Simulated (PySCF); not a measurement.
# C4H10OS (SMILES CCS(=O)CC): levels of theory compared

Aim: a comparison of 6 runs (M06-L/6-31G*, PBE/6-31G*, SVWN5/6-31G*, TPSS/6-31G*, revPBE/6-31G*, CCSD(T)/6-31G*) of C4H10OS. Input form: a Python script.

The calculation is run with PySCF 2.14.0.

**1. Starting point**

C4H10OS has 16 atoms, charge 0, and is taken as a singlet. SMILES: `CCS(=O)CC`. The C1–H7 distance was set to 1.631 Å, away from the relaxed value. At this shape a bond of the SMILES string is far longer than usual.

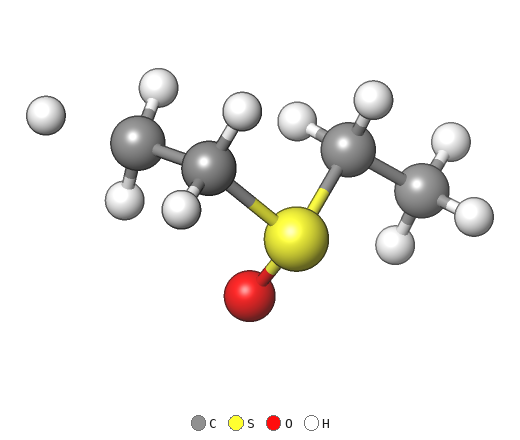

The structure, seen from a chosen angle (carbon grey, sulfur yellow, oxygen red, hydrogen white).

**2. The energy at M06-L/6-31G(d) (spherical functions) (run 1)**

Input file run.py:

```python
from pyscf import gto, dft

mol = gto.M(
    atom='''
C     -0.231278     0.267387     1.634183
C      0.404282    -0.870493     0.867233
S     -0.410838    -1.107773    -0.796827
O     -1.832518    -0.830423    -0.582567
C      0.281562     0.424307    -1.593057
C     -0.288218     0.529307    -2.993447
H      0.054640     0.125080     3.233710
H      0.145292     1.233017     1.304523
H     -1.308698     0.236047     1.470883
H      0.245992    -1.817713     1.381993
H      1.467942    -0.735433     0.687933
H      1.364292     0.318037    -1.601527
H     -0.013098     1.279207    -0.989477
H      0.027332     1.453707    -3.473267
H      0.038502    -0.309313    -3.604307
H     -1.374808     0.516607    -2.943787
''',
    max_memory=1860,
    spin=0,
    basis='6-31g*',
    verbose=3,
)

calc0 = dft.RKS(mol, xc='m06-l')
calc0.grids.level = 5
calc0.conv_tol = 1e-10
calc0.kernel()
if not calc0.converged:
    calc0 = calc0.newton().run(calc0.mo_coeff, calc0.mo_occ)

e_tot = calc0.e_tot
print('Final energy', e_tot)
```

Launch:

```
$ OMP_NUM_THREADS=1 python run.py
```

Output:

```text
converged SCF energy = -631.679655110348
Final energy -631.6796551103478
```

Run time: 86 s. Hardware: 1 thread of Intel Xeon at 2.70GHz, shared host; peak memory 0.65 GiB.

**3. The energy at PBE/6-31G(d) (spherical functions) (run 2)**

Input file run.py:

```python
from pyscf import gto, dft

molecule = gto.M(
    atom='''
C   -0.231278   0.267387   1.634183
C    0.404282  -0.870493   0.867233
S   -0.410838  -1.107773  -0.796827
O   -1.832518  -0.830423  -0.582567
C    0.281562   0.424307  -1.593057
C   -0.288218   0.529307  -2.993447
H    0.054640   0.125080   3.233710
H    0.145292   1.233017   1.304523
H   -1.308698   0.236047   1.470883
H    0.245992  -1.817713   1.381993
H    1.467942  -0.735433   0.687933
H    1.364292   0.318037  -1.601527
H   -0.013098   1.279207  -0.989477
H    0.027332   1.453707  -3.473267
H    0.038502  -0.309313  -3.604307
H   -1.374808   0.516607  -2.943787
''',
    verbose=3,
    charge=0,
    basis='6-31g*',
    max_memory=1860,
)

myscf = dft.RKS(molecule, xc='pbe')
myscf.grids.level = 5
myscf.conv_tol = 1e-10
myscf.kernel()
if not myscf.converged:
    myscf = myscf.newton().run(myscf.mo_coeff, myscf.mo_occ)

energy = myscf.e_tot
print(f'total energy: {energy:.8f} hartree')
```

Launch:

```
$ OMP_NUM_THREADS=1 python run.py
```

Output:

```text
converged SCF energy = -631.244297948434
total energy: -631.24429795 hartree
```

Run time: 50 s. Hardware: 1 thread of Intel Xeon at 2.70GHz, shared host; peak memory 0.6 GiB.

Runs 3 to 5 aren't shown in full; the table further down has their settings and results.

**4. The energy at CCSD(T)/6-31G(d) (spherical functions) (run 6)**

Input file input.py:

```python
from pyscf import gto, cc

system = gto.Mole()
system.atom = '''
C     -0.231278     0.267387     1.634183
C      0.404282    -0.870493     0.867233
S     -0.410838    -1.107773    -0.796827
O     -1.832518    -0.830423    -0.582567
C      0.281562     0.424307    -1.593057
C     -0.288218     0.529307    -2.993447
H      0.054640     0.125080     3.233710
H      0.145292     1.233017     1.304523
H     -1.308698     0.236047     1.470883
H      0.245992    -1.817713     1.381993
H      1.467942    -0.735433     0.687933
H      1.364292     0.318037    -1.601527
H     -0.013098     1.279207    -0.989477
H      0.027332     1.453707    -3.473267
H      0.038502    -0.309313    -3.604307
H     -1.374808     0.516607    -2.943787
'''
system.verbose = 4
system.max_memory = 1860
system.charge = 0
system.basis = '6-31g*'
system.build()

hf = system.RHF()
hf.conv_tol = 1e-10
hf.kernel()
if not hf.converged:
    hf = hf.newton().run(hf.mo_coeff, hf.mo_occ)

mycc = cc.CCSD(hf, frozen=10)
mycc.kernel()
e_t = mycc.ccsd_t()
e_final = mycc.e_tot + e_t
print('E(%s) = %.9f' % ('CCSD(T)', e_final))
```

Launch:

```
$ OMP_NUM_THREADS=1 python input.py
```

Output:

```text
PySCF version 2.14.0

[... 74 lines left out ...]
converged SCF energy = -629.517716077181
[... 12 lines left out ...]
Init t2, MP2 energy = -630.356593905323  E_corr(MP2) -0.838877828142
[... 14 lines left out ...]
CCSD converged
[... 2 lines left out ...]
E(CCSD(T)) = -630.453660406
```

Run time: 1.9 min. Hardware: 1 thread of Intel Xeon at 2.70GHz, shared host; peak memory 0.92 GiB.

**5. Overview of the runs**

```csv
run,level,integration grid,frozen core orbitals,energy (Eh),dipole moment (D) of the reference,HOMO energy (eV),LUMO energy (eV),wall time
1,M06-L/6-31G* (spherical functions),5,–,-631.679655,3.18,-5.34,-0.91,86 s
2,PBE/6-31G* (spherical functions),5,–,-631.244298,3.10,-5.03,-1.07,50 s
3,SVWN5/6-31G* (spherical functions),5,–,-628.306913,3.17,-5.14,-1.18,32 s
4,TPSS/6-31G* (spherical functions),5,–,-631.783131,3.18,-5.13,-0.93,97 s
5,revPBE/6-31G* (spherical functions),5,–,-631.574542,3.09,-4.99,-1.02,54 s
6,CCSD(T)/6-31G* (spherical functions),–,10,-630.453660,3.91,-9.74,3.70,1.9 min
```

**6. Summary of results**

| quantity | value |
| --- | --- |
| run 6: total energy | -630.45366 Eh |
| run 6: dipole moment (Hartree–Fock density) | 3.91 D |
| run 6: HOMO energy (Hartree–Fock orbitals) | -9.74 eV |
| run 6: LUMO energy (Hartree–Fock orbitals) | 3.70 eV |
| run 6: HOMO–LUMO gap (Hartree–Fock orbitals) | 13.44 eV |
| run 6: correlation energy (10 core orbitals frozen) | -935.9 mEh |
| run 6: (T) correction | -28.97 mEh |
| run 6: T1 diagnostic | 0.015 |

What this shows: Over runs 1, 2, 3, 4, 5 the dipole moment (its size) runs from 3.09 D (revPBE/6-31G*) to 3.18 D (M06-L/6-31G*). Over runs 1, 2, 3, 4, 5 the HOMO–LUMO gap runs from 3.96 eV (PBE/6-31G*) to 4.43 eV (M06-L/6-31G*). Totals of different functionals can't be ranked against each other. All runs together took 7.3 min, the longest 1.9 min.
